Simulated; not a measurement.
# HgGe2Ru2: one candidate structure, part 2 of 3

Aim: relax HgGe2Ru2 from this start, ThCr2Si2 type (I4/mmm, No. 139), and see where it ends.

DFT PBE, scalar-relativistic, plane waves, PAW.

## 3. A loose first relaxation

File input.yaml:

```yaml
crystal:
  lattice:
    - [-2.0062029545, 2.0062029545, 5.2637998312]
    - [2.0062029545, -2.0062029545, 5.2637998312]
    - [2.0062029545, 2.0062029545, -5.2637998312]
  atoms:
    - { symbol: Ge, position: [0.25, 0.75, 0.5] }
    - { symbol: Ge, position: [0.75, 0.25, 0.5] }
    - { symbol: Hg, position: [0.0, 0.0, 0.0] }
    - { symbol: Ru, position: [0.626, 0.626, 0.0] }
    - { symbol: Ru, position: [0.374, 0.374, 0.0] }
basis:
  ecutwfc: 420
kpoints:
  mp_grid: { grid: [6, 6, 6] }
hamiltonian:
  xc: pbe
scf:
  occupations: { method: gaussian, width: 0.1 }
  lower_state_search: "off"
output:
  forces: true
  stress: true
  eigenvalues: true
relax:
  adjacent_minimum: "off"
  f_tol: 0.04
  max_steps: 70
  cell: { stress_tol: 0.4 }
```

Command:

```bash
> dft run input.yaml --threads 1 --pin off --max-ram 2560MiB --backend cpu --events-out ev --progress --plain --runs-dir out
```

Log:

```text
Warning: RAYON_NUM_THREADS=1 ignored (pool sized by the plan → 1); use --threads N
basis.fft_grid_basis auto: the FFT boxes are laid along the combinations [[1, 0, 1], [0, 1, 1], [0, 0, 1]] of the cell's own vectors, 4.012, 4.012 and 5.980 Å long. The dense box has 27×27×40 points. Along the cell's own vectors, as sized, it would have 40×40×40, 2.19 times as many. Of the 16 symmetry operations that the crystal satisfies within crystal.symmetry.tolerance (time reversal apart; of a slab, those that keep its plane) the dense box along the cell's own vectors carries 16, and the one as laid loses 12 of those. basis.fft_grid_basis: typed keeps the cell's own vectors: state it where this run's energies or levels are differenced outside the engine with another run's, or held beside a run that keeps those vectors.
Engine: dft, aarch64-unknown-linux-gnu
Pseudopotentials: kind: paw
Pseudopotential: Ge, paw, valence charge 14, recommended cutoff 420 eV (normal), Ge.paw
Pseudopotential: Hg, paw, valence charge 20, recommended cutoff 420 eV (normal), Hg.paw
Pseudopotential: Ru, paw, valence charge 16, recommended cutoff 420 eV (normal), Ru.paw
Functional definition: PBE
  parameter kappa = 0.804
  parameter beta = 0.06672455060314922
  exchange = pbe_x(kappa = kappa, mu = beta*pi^2/3)
  correlation = pbe_c(beta = beta)
Crystal: 5 atoms, lattice volume = 84.744 Å³
Basis set: ecut = 420 eV, 1637 PW (Γ), FFT grids on a1+a3, a2+a3, a3, exchange–correlation on 54×54×80 points (8 copies of the dense FFT grid, shifted against one another)
Bands: 48, of which v1, the nominal top of the filled ones, is band 40 counted from 1 (39 counted from 0)
Symmetry: 16 space group operations
Space group: I4/mmm (ITA 139), of the structure as read, at distance tolerance 4.4e-5 Å
k-points: 30 of 216
Non-local potential: Ge, projectors of the file, l = 0: 2, l = 1: 2, l = 2: 3, l = 3: 1
Non-local potential: Hg, projectors of the file, l = 0: 3, l = 1: 2, l = 2: 2, l = 3: 1
Non-local potential: Ru, projectors of the file, l = 0: 3, l = 1: 2, l = 2: 2, l = 3: 1
PAW form: soft (Blöchl's): semilocal exchange-correlation on the pseudo side does not see the compensation charge
PAW one-centre angular grid: Ge, 590 points (default); XC on 64 Gauss nodes
PAW one-centre angular grid: Hg, 590 points (default); XC on 64 Gauss nodes
PAW one-centre angular grid: Ru, 590 points (default); XC on 64 Gauss nodes
Initial density: superposition of atomic densities (neutral atoms: chi_scale 0, normalization atom), corrected by the library's trained network
Initial wavefunctions: pseudopotential atomic-orbital guess
Functional: x = pbe(κ = 0.804, μ = 0.2195149727645171), c = pbe(β = 0.06672455060314922)
SCF iter   1: F=—  HF=-34159.717505 eV  |F-HF|=—  |Δ(HF+E_count)|=         —  Δρ=7.42e-3  dr2=4.03e-2  ethr=1.77e-3  ⟨swp⟩=5.9  Hψ=4815  notcnv=0  defer=5
preconditioner: auto → Kerker (q_TF=auto, 2.702 Å⁻¹)  [metal: Δε(μ)=0.051 eV  Ē_g=15.264 eV  σ=0.100 eV  W_gap=0.27  n_scr=32 (ndim 8)  ℏωp=30.2 eV  f_vac=0.000  D(μ)=2.31/eV (n_scr^D=14)]
SCF iter   2: F=—  HF=-34159.713629 eV  |F-HF|=—  |Δ(HF+E_count)|=   3.88e-3  Δρ=3.84e-3  dr2=1.46e-2  ethr=5.04e-5  ⟨swp⟩=1.4  Hψ=1707  notcnv=0  defer=5
SCF iter   3: F=—  HF=-34159.711581 eV  |F-HF|=—  |Δ(HF+E_count)|=   2.05e-3  Δρ=6.60e-4  dr2=5.61e-4  ethr=1.82e-5  ⟨swp⟩=2.0  Hψ=1660  notcnv=0  defer=5
SCF iter   4: F=—  HF=-34159.711487 eV  |F-HF|=—  |Δ(HF+E_count)|=   9.46e-5  Δρ=2.98e-4  dr2=1.03e-4  ethr=7.01e-7  ⟨swp⟩=2.0  Hψ=2304  notcnv=0  defer=5
SCF iter   5: F=—  HF=-34159.711431 eV  |F-HF|=—  |Δ(HF+E_count)|=   5.59e-5  Δρ=1.37e-4  dr2=2.98e-5  ethr=1.29e-7  ⟨swp⟩=2.0  Hψ=1884  notcnv=0  defer=5
SCF iter   6: F=—  HF=-34159.711423 eV  |F-HF|=—  |Δ(HF+E_count)|=   7.75e-6  Δρ=5.33e-5  dr2=2.53e-6  ethr=3.72e-8  ⟨swp⟩=2.2  Hψ=1941  notcnv=0  defer=5
SCF iter   7: F=—  HF=-34159.711423 eV  |F-HF|=—  |Δ(HF+E_count)|=   7.83e-8  Δρ=1.46e-5  dr2=1.56e-7  ethr=3.16e-9  ⟨swp⟩=2.1  Hψ=1933  notcnv=0  defer=5
SCF iter   8: F=-34159.711423 eV  HF=-34159.711423 eV  |F-HF|=6.11e-10  |Δ(HF+E_count)|=   2.52e-8  Δρ=3.36e-6  dr2=8.48e-9  ethr=1.25e-10  ⟨swp⟩=8.1  Hψ=5384  notcnv=0
SCF 1 converged in 8 iterations: F = -34159.711423 eV  dr2 = 8.48e-9
relax step   1: F+E_penalty+E_count = -34159.71142305 eV  Δ(F+E_penalty+E_count) = +0.000e0 eV  max|allowed force component| = 2.712e0 eV/Å  Δτ_max = 0.0000 Å  P = +9.256 GPa  Ω = 84.744 Å³  (8 SCF iters, dr2 threshold 1.00e-7 eV, accepted)
Crystal: 5 atoms, lattice volume = 86.830 Å³
Basis set: ecut = 420 eV, 1695 PW (Γ), FFT grids on a1+a3, a2+a3, a3, exchange–correlation on 54×54×80 points (8 copies of the dense FFT grid, shifted against one another)
Initial density: handed on by an earlier stage of this run
Initial wavefunctions: those handed on with the density
iter 1 solved again at ethr=2.19e-4 eV; its pass at ethr=3.10e-3 eV (dr2=1.75e-1 eV) is discarded
SCF iter   1: F=—  HF=-34160.263712 eV  |F-HF|=—  |Δ(HF+E_count)|=         —  Δρ=1.44e-2  dr2=1.75e-1  ethr=2.19e-4  ⟨swp⟩=1.2  Hψ=6668  notcnv=0
preconditioner: auto → Kerker (q_TF=auto, 2.691 Å⁻¹)  [metal: Δε(μ)=0.068 eV  Ē_g=15.010 eV  σ=0.100 eV  W_gap=0.34  n_scr=32 (ndim 8)  ℏωp=29.8 eV  f_vac=0.000  D(μ)=3.11/eV (n_scr^D=32)]
SCF iter   2: F=—  HF=-34160.243860 eV  |F-HF|=—  |Δ(HF+E_count)|=   1.99e-2  Δρ=8.50e-3  dr2=8.78e-2  ethr=2.19e-4  ⟨swp⟩=1.0  Hψ=1440  notcnv=0
SCF iter   3: F=—  HF=-34160.224897 eV  |F-HF|=—  |Δ(HF+E_count)|=   1.90e-2  Δρ=2.07e-3  dr2=7.46e-3  ethr=1.10e-4  ⟨swp⟩=2.0  Hψ=1882  notcnv=0
SCF iter   4: F=—  HF=-34160.222918 eV  |F-HF|=—  |Δ(HF+E_count)|=   1.98e-3  Δρ=1.10e-3  dr2=1.19e-3  ethr=9.32e-6  ⟨swp⟩=2.0  Hψ=2139  notcnv=0  defer=1
SCF iter   5: F=—  HF=-34160.222612 eV  |F-HF|=—  |Δ(HF+E_count)|=   3.06e-4  Δρ=3.44e-4  dr2=1.14e-4  ethr=1.49e-6  ⟨swp⟩=2.0  Hψ=2282  notcnv=0  defer=1
SCF iter   6: F=—  HF=-34160.222612 eV  |F-HF|=—  |Δ(HF+E_count)|=   1.73e-7  Δρ=8.42e-5  dr2=9.17e-6  ethr=1.43e-7  ⟨swp⟩=1.9  Hψ=1718  notcnv=0  defer=3
SCF iter   7: F=—  HF=-34160.222612 eV  |F-HF|=—  |Δ(HF+E_count)|=   1.78e-7  Δρ=2.98e-5  dr2=7.87e-7  ethr=1.15e-8  ⟨swp⟩=2.5  Hψ=2400  notcnv=0  defer=3
SCF iter   8: F=-34160.222612 eV  HF=-34160.222612 eV  |F-HF|=1.20e-8  |Δ(HF+E_count)|=   4.77e-8  Δρ=9.95e-6  dr2=6.80e-8  ethr=6.25e-10  ⟨swp⟩=6.9  Hψ=6053  notcnv=0
SCF 2 converged in 8 iterations: F = -34160.222612 eV  dr2 = 6.80e-8
relax step   2: F+E_penalty+E_count = -34160.22261221 eV  Δ(F+E_penalty+E_count) = -5.112e-1 eV  max|allowed force component| = 2.432e-1 eV/Å  Δτ_max = 0.1192 Å  P = +0.430 GPa  Ω = 86.830 Å³  energy of the carried Pulay correction = -7.879e-4 eV  (8 SCF iters, dr2 threshold 5.00e-7 eV, accepted)
Crystal: 5 atoms, lattice volume = 86.346 Å³
Basis set: ecut = 420 eV, 1687 PW (Γ), FFT grids on a1+a3, a2+a3, a3, exchange–correlation on 54×54×80 points (8 copies of the dense FFT grid, shifted against one another)
iter 1 solved again at ethr=1.65e-5 eV; its pass at ethr=3.10e-3 eV (dr2=1.32e-2 eV) is discarded
SCF iter   1: F=—  HF=-34160.315734 eV  |F-HF|=—  |Δ(HF+E_count)|=         —  Δρ=5.03e-3  dr2=1.23e-2  ethr=1.65e-5  ⟨swp⟩=2.1  Hψ=6952  notcnv=0
preconditioner: auto → Kerker (q_TF=auto, 2.694 Å⁻¹)  [metal: Δε(μ)=0.013 eV  Ē_g=15.106 eV  σ=0.100 eV  W_gap=0.07  n_scr=32 (ndim 8)  ℏωp=29.9 eV  f_vac=0.000  D(μ)=5.50/eV (n_scr^D=54)]
SCF iter   2: F=—  HF=-34160.315087 eV  |F-HF|=—  |Δ(HF+E_count)|=   6.48e-4  Δρ=2.84e-3  dr2=4.48e-3  ethr=1.54e-5  ⟨swp⟩=1.0  Hψ=1440  notcnv=0
SCF iter   3: F=—  HF=-34160.314822 eV  |F-HF|=—  |Δ(HF+E_count)|=   2.64e-4  Δρ=4.19e-4  dr2=2.66e-4  ethr=5.60e-6  ⟨swp⟩=1.7  Hψ=1578  notcnv=0
SCF iter   4: F=—  HF=-34160.314843 eV  |F-HF|=—  |Δ(HF+E_count)|=   2.04e-5  Δρ=1.28e-4  dr2=2.71e-5  ethr=3.33e-7  ⟨swp⟩=2.0  Hψ=2096  notcnv=0
SCF iter   5: F=—  HF=-34160.314840 eV  |F-HF|=—  |Δ(HF+E_count)|=   2.70e-6  Δρ=5.66e-5  dr2=3.83e-6  ethr=3.38e-8  ⟨swp⟩=2.0  Hψ=2331  notcnv=0
SCF iter   6: F=-34160.314838 eV  HF=-34160.314838 eV  |F-HF|=4.09e-7  |Δ(HF+E_count)|=   2.00e-6  Δρ=2.48e-5  dr2=4.31e-7  ethr=6.25e-10  ⟨swp⟩=3.3  Hψ=6060  notcnv=0
the search or the solves at the SCF's close seem to have found levels that the self-consistency loop had missed (the run counts 1). By its estimate they hold under 1e-12 electrons; where the run keeps them, the occupations were computed again with them
SCF 3 converged in 6 iterations: F = -34160.314838 eV  dr2 = 4.31e-7
relax step   3: F+E_penalty+E_count = -34160.31483766 eV  Δ(F+E_penalty+E_count) = -9.223e-2 eV  max|allowed force component| = 4.871e-3 eV/Å  Δτ_max = 0.0072 Å  P = -0.137 GPa  Ω = 86.346 Å³  energy of the carried Pulay correction = -6.068e-4 eV  (6 SCF iters, dr2 threshold 5.00e-7 eV, accepted)
[... 12 lines left out ...]
relax step   4: F+E_penalty+E_count = -34160.40655820 eV  Δ(F+E_penalty+E_count) = -9.172e-2 eV  max|allowed force component| = 9.982e-2 eV/Å  Δτ_max = 0.0317 Å  P = +1.365 GPa  Ω = 83.736 Å³  energy of the carried Pulay correction = +3.875e-4 eV  (7 SCF iters, dr2 threshold 5.00e-7 eV, accepted)
[... 11 lines left out ...]
relax step   5: F+E_penalty+E_count = -34160.40810247 eV  Δ(F+E_penalty+E_count) = -1.544e-3 eV  max|allowed force component| = 1.016e-1 eV/Å  Δτ_max = 0.0053 Å  P = -0.757 GPa  Ω = 84.677 Å³  energy of the carried Pulay correction = +2.573e-5 eV  (6 SCF iters, dr2 threshold 5.00e-7 eV, accepted)
[... 11 lines left out ...]
relax step   6: F+E_penalty+E_count = -34160.40876965 eV  Δ(F+E_penalty+E_count) = -6.672e-4 eV  max|allowed force component| = 9.577e-2 eV/Å  Δτ_max = 0.0087 Å  P = -0.644 GPa  Ω = 85.080 Å³  energy of the carried Pulay correction = -1.284e-4 eV  (6 SCF iters, dr2 threshold 5.00e-7 eV, accepted)
[... 11 lines left out ...]
relax step   7: F+E_penalty+E_count = -34160.41187862 eV  Δ(F+E_penalty+E_count) = -3.109e-3 eV  max|allowed force component| = 1.595e-2 eV/Å  Δτ_max = 0.0067 Å  P = -0.082 GPa  Ω = 84.515 Å³  energy of the carried Pulay correction = +8.762e-5 eV  (6 SCF iters, dr2 threshold 5.00e-7 eV, accepted)
[... 12 lines left out ...]
relax step   8: F+E_penalty+E_count = -34160.42766257 eV  Δ(F+E_penalty+E_count) = -1.578e-2 eV  max|allowed force component| = 2.578e-2 eV/Å  Δτ_max = 0.0000 Å  P = +0.330 GPa  Ω = 84.515 Å³  stress off target by 1.04e0 GPa  SCF on the basis re-selected at this cell (its energy is not comparable with the rows above)  (7 SCF iters)
[... 14 lines left out ...]
relax step   9: F+E_penalty+E_count = -34160.42937505 eV  Δ(F+E_penalty+E_count) = -1.712e-3 eV  max|allowed force component| = 1.514e-2 eV/Å  Δτ_max = 0.0018 Å  P = +0.041 GPa  Ω = 84.628 Å³  energy of the carried Pulay correction = -6.750e-5 eV  (6 SCF iters, dr2 threshold 5.00e-7 eV, accepted)
Basis set: ecut = 420 eV, 1633 PW (Γ), FFT grids on a1+a3, a2+a3, a3, exchange–correlation on 50×50×90 points (8 copies of the dense FFT grid, shifted against one another)
iter 1 solved again at ethr=2.57e-7 eV; its pass at ethr=3.10e-3 eV (dr2=2.06e-4 eV) is discarded
SCF iter   1: F=—  HF=-34160.429092 eV  |F-HF|=—  |Δ(HF+E_count)|=         —  Δρ=3.09e-4  dr2=1.71e-6  ethr=2.57e-7  ⟨swp⟩=3.0  Hψ=8007  notcnv=0
preconditioner: auto → Kerker (q_TF=auto, 2.703 Å⁻¹)  [metal: Δε(μ)=0.045 eV  Ē_g=15.214 eV  σ=0.100 eV  W_gap=0.25  n_scr=32 (ndim 8)  ℏωp=30.2 eV  f_vac=0.000  D(μ)=2.94/eV (n_scr^D=24)]
SCF iter   2: F=—  HF=-34160.429340 eV  |F-HF|=—  |Δ(HF+E_count)|=   2.49e-4  Δρ=1.57e-4  dr2=4.41e-7  ethr=2.13e-9  ⟨swp⟩=1.9  Hψ=1917  notcnv=0
iter 3 did not close the SCF: its close was put off for the readings that it lacked (scf_convergence_deferred on its scf_iter line)
SCF iter   3: F=-34160.429430 eV  HF=-34160.429430 eV  |F-HF|=2.09e-9  |Δ(HF+E_count)|=   8.91e-5  Δρ=1.57e-6  dr2=2.31e-9  ethr=5.51e-10  ⟨swp⟩=1.0  Hψ=1440  notcnv=0
iter 4 did not close the SCF: its close was put off for the readings that it lacked (scf_convergence_deferred on its scf_iter line)
SCF iter   4: F=-34160.429430 eV  HF=-34160.429430 eV  |F-HF|=4.00e-10  |Δ(HF+E_count)|=  1.82e-10  Δρ=7.19e-7  dr2=7.67e-10  ethr=2.89e-12  ⟨swp⟩=2.0  Hψ=2460  notcnv=0
iter 5 did not close the SCF: its close was put off for the readings that it lacked (scf_convergence_deferred on its scf_iter line)
SCF iter   5: F=-34160.429430 eV  HF=-34160.429430 eV  |F-HF|=1.53e-10  |Δ(HF+E_count)|=  7.28e-12  Δρ=3.06e-7  dr2=2.17e-10  ethr=1.00e-12  ⟨swp⟩=2.0  Hψ=2387  notcnv=0
SCF iter   6: F=-34160.429430 eV  HF=-34160.429430 eV  |F-HF|=2.18e-11  |Δ(HF+E_count)|=  2.91e-11  Δρ=8.07e-8  dr2=1.88e-11  ethr=1.00e-12  ⟨swp⟩=2.0  Hψ=4097  notcnv=0
SCF 10 converged in 6 iterations: F = -34160.429430 eV  dr2 = 1.88e-11
relax step  10: F+E_penalty+E_count = -34160.42942960 eV  Δ(F+E_penalty+E_count) = -5.455e-5 eV  max|allowed force component| = 1.511e-2 eV/Å  Δτ_max = 0.0000 Å  P = +0.041 GPa  Ω = 84.628 Å³  stress off target by 1.95e-1 GPa  SCF on the basis re-selected at this cell (its energy is not comparable with the rows above)  (6 SCF iters)
basis re-selected at this cell: Δ(F+E_penalty+E_count) = -5.455e-5 eV, ΔP = -0.000 GPa vs the last step (what re-selecting the basis moved, of the pressure what is left beyond the Pulay correction that the steps carried, after the strain that the cell walked since its last selection, with what the two solves' SCF thresholds leave and, on support functions, any second-order correction that the steps lacked; it is no measure of the basis error at this ecutwfc). The dense FFT grid was sized anew with the basis: this SCF ran on 25×25×45 points, the steps before it on 27×27×45, so part of this shift can come from that change (see relax.cell in the input reference). This SCF's stress stands 1.95e-1 GPa from its target on what of the cell is left free (relax.cell.stress_tol is 4.00e-1 GPa) and its largest allowed force component is 1.51e-2 eV/Å (relax.f_tol is 4.00e-2 eV/Å): within both
SCF converged after 6 iterations
Free energy (F): -34160.429430 eV
Harris-Foulkes:  -34160.429430 eV  (|F-HF|=2.18e-11)
Internal energy: -34160.414734 eV  (E = F + TS)
E sigma→0 (E₀):  -34160.422082 eV
Entropy (-TS):   -0.014696 eV (-2.939 meV/atom)
Fermi energy:    16.355886 eV
--- Per-component energies (eV) ---
  E_band       = -738.973986
  E_kinetic    = 1861.582251
  E_local      = -9472.233243  (includes V_loc(G=0)·N_el)
  E_nonlocal   = 1602.279650
  E_hartree    = 3828.653202
  E_xc         = -753.652373
  E_vxc        = -871.494159  (∫ρ·V_xc dr)
  E_paw        = -20909.578524  (= ΣΔE_a)
  E_vpaw       = -1516.415931  (= ΣTr[D̂ρ^β])
  E_aug_tail   = 0.001018  (compensation charges beyond the density's cutoff)
  E_ewald      = -10317.466714
  E_smearing   = -0.014696  (= −TS)
  E_closure    = 0.000000  (closes the sum)
  Σ components = -34160.429430   (vs F -34160.429430, Δ=0.00e0)
--- Forces (eV/Å), atoms counted from 1 ---
  atom   1  Ge     0.00000000    -0.00000000     0.00000000
  atom   2  Ge     0.00000000     0.00000000     0.00000000
  atom   3  Hg     0.00000000     0.00000000    -0.00000000
  atom   4  Ru     0.00000000     0.00000000     0.01510890
  atom   5  Ru     0.00000000     0.00000000    -0.01510890
  max |Σ_I F_I| component: 2.17e-17 eV/Å
--- Stress (GPa, compression-positive) ---
       -0.036017      -0.000000       0.000000
       -0.000000      -0.036017       0.000000
        0.000000       0.000000       0.195105
  P = ⅓ Tr σ = 0.0410 GPa (0.410 kbar)
--- Band table (eV; the first three rows and the last of 30) ---
  k-point 0: bands = ["-98.3722", "-55.6991", "-55.6727", "-46.8187", "-46.8187", "-46.7864", "-26.0167", "-25.7596", "-25.6702", "-25.6702", "-25.6447", "-25.6447", "-8.2614", "-8.1619", "-8.0548", "-8.0403", "-8.0403", "-7.9612", "-7.9495", "-7.9495", "-7.8990", "-7.8596", "4.0196", "9.1484", "9.2451", "9.6220", "9.7743", "9.7743", "10.7195", "11.1404", "11.4692", "12.5524", "12.5524", "13.7396", "14.1213", "14.1726", "14.1726", "15.6929", "15.8095", "15.9759", "17.8353", "18.8703", "18.8703", "21.1347", "21.1347", "21.6149", "23.2897", "23.4881"]
  k-point 1: bands = ["-98.3721", "-55.6988", "-55.6724", "-46.8192", "-46.8191", "-46.7864", "-26.0150", "-25.7596", "-25.6749", "-25.6737", "-25.6486", "-25.6478", "-8.2195", "-8.1330", "-8.0429", "-8.0275", "-8.0163", "-7.9822", "-7.9750", "-7.9491", "-7.9410", "-7.8870", "4.5803", "9.3678", "9.4368", "9.4436", "9.5032", "9.5244", "10.1182", "10.9428", "11.5126", "12.5837", "13.6356", "13.8462", "14.0961", "14.1150", "14.5948", "15.3611", "15.5202", "15.8249", "17.8861", "18.3499", "19.4902", "19.5883", "20.2434", "20.9560", "23.3905", "23.7400"]
  k-point 2: bands = ["-98.3721", "-55.6982", "-55.6719", "-46.8202", "-46.8201", "-46.7863", "-26.0119", "-25.7597", "-25.6833", "-25.6807", "-25.6564", "-25.6542", "-8.1622", "-8.0761", "-8.0745", "-8.0482", "-8.0255", "-8.0241", "-7.9677", "-7.9466", "-7.9448", "-7.8937", "6.1685", "8.3299", "9.3339", "9.4065", "9.7383", "9.8284", "9.8670", "10.8982", "11.1294", "13.0688", "13.4429", "13.6981", "14.0129", "14.0942", "14.9548", "15.3820", "15.4009", "16.0538", "17.2749", "17.7034", "18.2593", "18.2876", "19.1641", "23.0595", "23.7779", "23.8960"]
  k-point 29: bands = ["-98.3722", "-55.6989", "-55.6729", "-46.8187", "-46.8187", "-46.7864", "-26.0114", "-25.7651", "-25.6707", "-25.6707", "-25.6442", "-25.6442", "-8.2614", "-8.1624", "-8.0547", "-8.0402", "-8.0402", "-7.9612", "-7.9496", "-7.9496", "-7.8990", "-7.8596", "4.1908", "8.6816", "9.0764", "9.4814", "9.6231", "9.7811", "9.7811", "11.7628", "12.2268", "12.2268", "13.5152", "13.7297", "14.1521", "15.4620", "15.4620", "15.5862", "15.7633", "15.9157", "16.6983", "16.6983", "17.6814", "20.8279", "21.6077", "23.6329", "24.1351", "24.1351"]
--- Relaxed structure (8 steps of the walk, 8 accepted, 2 SCFs on fresh bases) ---
  F+E_penalty+E_count = -34160.42942960 eV   max|allowed force component| = 1.511e-2 eV/Å   (the final SCF, on the basis selected at the relaxed cell)
  cell:  # Å, volume = 84.6282 Å³
    - [-1.8685244950136064, 1.8685244950136064, 6.059788503641089]
    - [1.8685244950136064, -1.8685244950136064, 6.059788503641089]
    - [1.8685244950136064, 1.8685244950136064, -6.059788503641089]
  atoms:
    - { symbol: Ge, position: [0.25, 0.75, 0.5] }
    - { symbol: Ge, position: [0.75, 0.25, 0.5] }
    - { symbol: Hg, position: [8.238931625470543e-19, 8.238931625470544e-19, 1.3379827070679902e-34] }
    - { symbol: Ru, position: [0.6118508285654735, 0.6118508285654735, 2.8493663414617887e-34] }
    - { symbol: Ru, position: [0.38814917143452665, 0.38814917143452665, 1.4225825410955246e-34] }
```

Wall time 73 s (1 thread of Arm Neoverse V2, shared host); peak memory 0.43 GiB.

Step by step:

```
step  energy from step 1 (eV/cell)  largest force component (eV/Å)  pressure (GPa)  volume (Å³)
   1                        0.0000                          2.7116            9.26        84.74
   2                       -0.5112                          0.2432            0.43        86.83
   3                       -0.6034                          0.0049           -0.14        86.35
   4                       -0.6951                          0.0998            1.37        83.74
   5                       -0.6967                          0.1016           -0.76        84.68
   6                       -0.6973                          0.0958           -0.64        85.08
   7                       -0.7005                          0.0159           -0.08        84.52
   8                       -0.7162                          0.0258            0.33        84.52
   9                       -0.7180                          0.0151            0.04        84.63
  10                       -0.7180                          0.0151            0.04        84.63
```

Step 1 is the start. Steps 8, 10 each repeat the geometry before them on a plane-wave basis chosen anew, so the energy can jump there without any move.

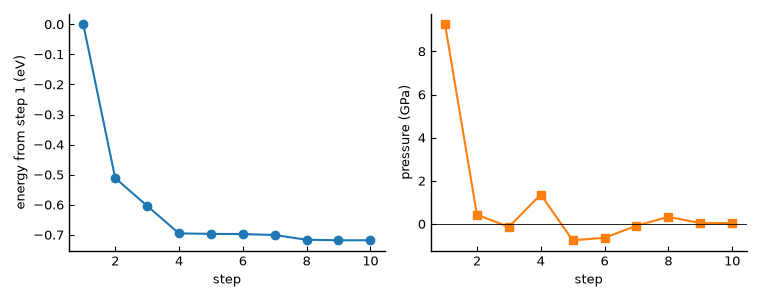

Energy and pressure along the relaxation.

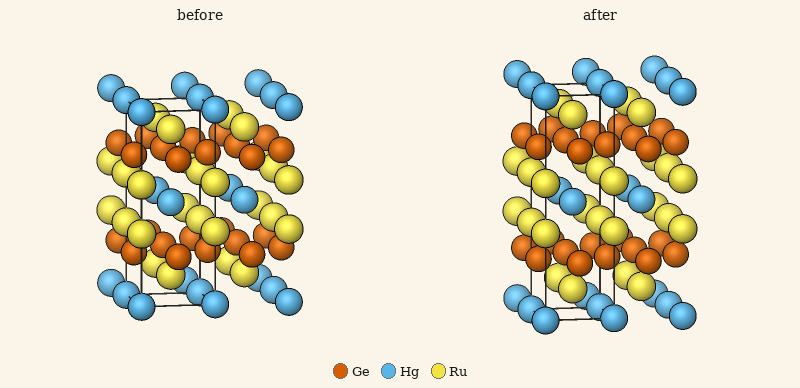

The structure before (left) and after (right) the relaxation, drawn at the same scale.

Lengths and angles in the start's conventional setting:

|  | before | after | change |
| --- | --- | --- | --- |
| a (Å) | 4.012 | 3.737 | -6.9 % |
| b (Å) | 4.012 | 3.737 | -6.9 % |
| c (Å) | 10.528 | 12.120 | +15.1 % |
| volume (Å³/atom) | 16.95 | 16.93 | -0.1 % |
| shortest distance (Å) | 2.394 | 2.509 | +4.8 % |
| space group (0.01 Å) | I4/mmm | I4/mmm | same |

Forces and stress were held to the start's 16 operations: a distortion of lower symmetry was not tested.

[end of part 2 of 3]
